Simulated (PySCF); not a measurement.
NMR shielding calculation, with input and output: C4H12OSi

C4H12OSi, SMILES CC(C)(C)O[SiH3], computed with GIAO PBE0/pcSseg-1 NMR shielding, non-relativistic, gas phase (PySCF 2.14.0).

The geometry comes from this level: GFN2-xTB. Figures and captions count atoms from 1; the log counts them from 0 in places.

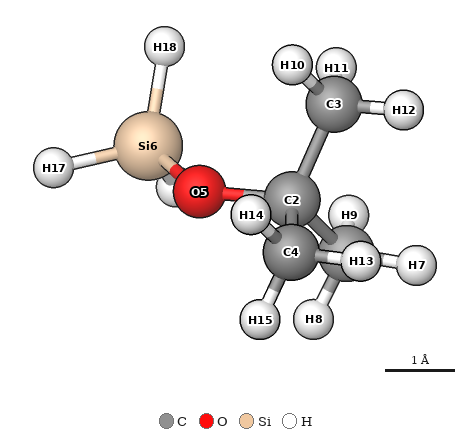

*The input geometry (ball-and-stick view, seen at a tilt; atoms are numbered from 1 in the order of the input).*

The input
```
{"job": {"kind": "nmr", "xc": "PBE0", "basis": "pcSseg-1"}, "charge": 0, "multiplicity": 1}
C     -0.655694    -0.735489    -1.215386
C     -0.385715     0.179118    -0.019410
C     -0.692643    -0.553800     1.287695
C     -1.237158     1.448677    -0.123988
O      0.956843     0.601679    -0.030104
Si     2.377515    -0.152708     0.045400
H     -1.710401    -0.992280    -1.264159
H     -0.370396    -0.230963    -2.135276
H     -0.072260    -1.648473    -1.126073
H     -0.435374     0.079347     2.133433
H     -0.107020    -1.467698     1.349070
H     -1.748471    -0.805331     1.340985
H     -2.295080     1.201362    -0.119228
H     -1.021599     2.105915     0.714632
H     -0.998782     1.976230    -1.044031
H      2.581341    -1.086896    -1.067931
H      3.258927     1.002228    -0.025911
H      2.547211    -0.914600     1.288627
```

The first line tells a small driver script what to run in PySCF; the rest is the geometry in Å.

Run as:
```bash
OMP_NUM_THREADS=1 python <driver script> task.json out
```

The program's output
```
coarse grid: 14496 points
cycle   1  E = -523.7938001597  dE =  4.784e-01  |g| = 7.376e-01  |ddm| = 3.500e+00
cycle   2  E = -523.6598561327  dE =  1.339e-01  |g| = 1.119e+00  |ddm| = 1.624e+00
cycle   3  E = -523.8979796402  dE = -2.381e-01  |g| = 1.353e-01  |ddm| = 1.160e+00
cycle   4  E = -523.9014776314  dE = -3.498e-03  |g| = 3.273e-02  |ddm| = 1.171e-01
cycle   5  E = -523.9017280392  dE = -2.504e-04  |g| = 3.304e-03  |ddm| = 2.870e-02
cycle   6  E = -523.9017300731  dE = -2.034e-06  |g| = 6.582e-04  |ddm| = 3.529e-03
final grid: 132432 points
cycle   7  E = -523.9492222940  dE = -4.150e-05  |g| = 1.164e-02  |ddm| = 3.399e-02
cycle   8  E = -523.9491988456  dE =  2.345e-05  |g| = 1.618e-02  |ddm| = 1.982e-02
cycle   9  E = -523.9492501433  dE = -5.130e-05  |g| = 1.547e-03  |ddm| = 1.180e-02
cycle  10  E = -523.9492506275  dE = -4.841e-07  |g| = 2.334e-04  |ddm| = 1.508e-03
cycle  11  E = -523.9492506383  dE = -1.079e-08  |g| = 8.152e-05  |ddm| = 3.047e-04
cycle  12  E = -523.9492506396  dE = -1.375e-09  |g| = 2.331e-05  |ddm| = 8.230e-05
cycle  13  E = -523.9492506398  dE = -1.196e-10  |g| = 2.932e-06  |ddm| = 2.164e-05
```

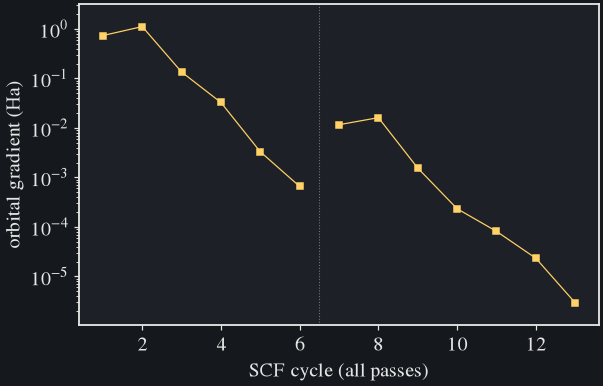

*Convergence of the self-consistent field: orbital gradient against the SCF cycle. The dotted line marks the change from a coarse to the final integration grid.*

The first 6 cycles use a coarse grid, the final grid takes over at cycle 7, and the field converges after 13 cycles in all.

```
converged SCF energy = -523.9492506398

GIAO shielding tensors (ppm)
atom      isotropic    diamagn.    paramagn.     s11        s22        s33       span
  0 C      155.559     249.798     -94.239    136.440    145.823    184.415     47.975
  1 C      114.740     239.829    -125.088     94.821     95.608    153.792     58.972
  2 C      155.548     249.796     -94.248    136.471    145.778    184.395     47.923
  3 C      152.777     247.952     -95.176    133.213    139.221    185.896     52.684
  4 O      275.690     399.182    -123.492    217.099    301.692    308.280     91.181
  5 Si     402.580     880.951    -478.371    361.944    368.090    477.706    115.763
  6 H       30.544      31.418      -0.874     27.132     28.287     36.215      9.084
  7 H       30.371      31.510      -1.139     27.447     27.899     35.766      8.319
  8 H       30.242      32.268      -2.027     26.928     28.772     35.025      8.098
  9 H       30.367      31.508      -1.140     27.439     27.899     35.764      8.324
 10 H       30.242      32.272      -2.030     26.923     28.778     35.024      8.101
 11 H       30.544      31.419      -0.875     27.133     28.285     36.215      9.083
 12 H       30.801      30.848      -0.047     27.266     28.429     36.709      9.444
 13 H       30.252      30.666      -0.414     27.004     28.229     35.523      8.519
 14 H       30.253      30.666      -0.414     27.001     28.233     35.524      8.523
 15 H       26.696      30.176      -3.480     23.089     25.240     31.759      8.669
 16 H       26.936      29.849      -2.912     22.931     25.108     32.770      9.839
 17 H       26.692      30.171      -3.479     23.086     25.237     31.754      8.667
```

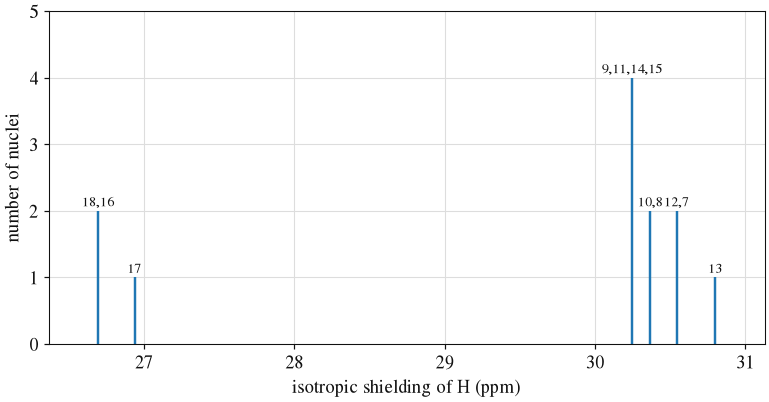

*Isotropic shieldings of the hydrogen nuclei in this fixed geometry, labelled by atom number; shielding grows to the right, so chemical shift grows to the left.*

The least shielded is H18 (26.7 ppm), the most shielded H13 (30.8 ppm).

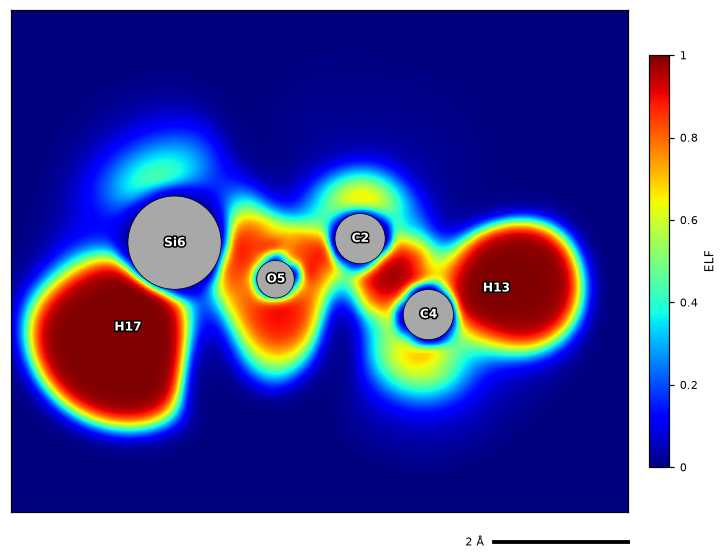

*Electron localisation function on the plane of atoms C2, O5 and Si6. Grey discs, where drawn, cover atomic cores.*

Atoms in the plane: C, O, Si and H. C–C (1.53 Å): the ELF peaks at about 0.95 between the atoms, which marks a covalent bond. Si–H (1.45 Å): the ELF climbs to about 1 towards the hydrogen.

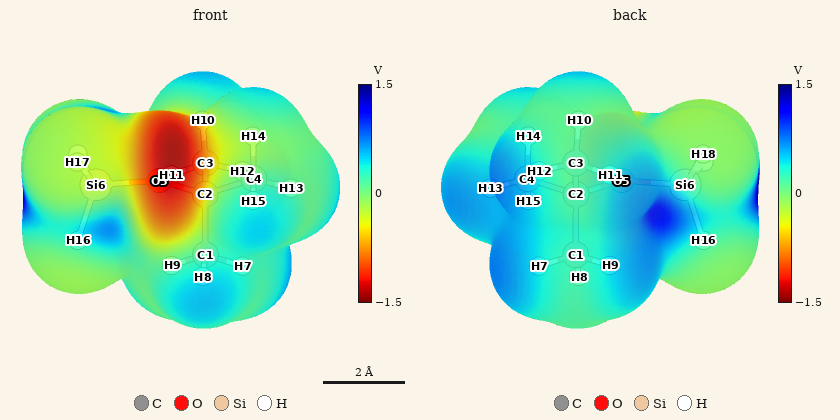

*The electrostatic potential painted on the density surface at 0.002 e/bohr³, seen at a tilt and from behind; the colour scale runs from red (negative) to blue (positive).*

Key numbers

```csv
quantity,value
outcome,converged
total energy,−523.949251 hartree
HOMO,−7.95 eV
LUMO,0.60 eV
dipole moment,1.28 D
"isotropic shielding, C",114.7 to 155.6 ppm
"isotropic shielding, O",275.7 ppm
"isotropic shielding, Si",402.6 ppm
"isotropic shielding, H",26.7 to 30.8 ppm
hardware,"1 CPU thread, shared host"
wall time,23 s
peak memory,0.77 GiB
```

Hardware used: one thread of Arm Neoverse V2. The machine was shared with other jobs.
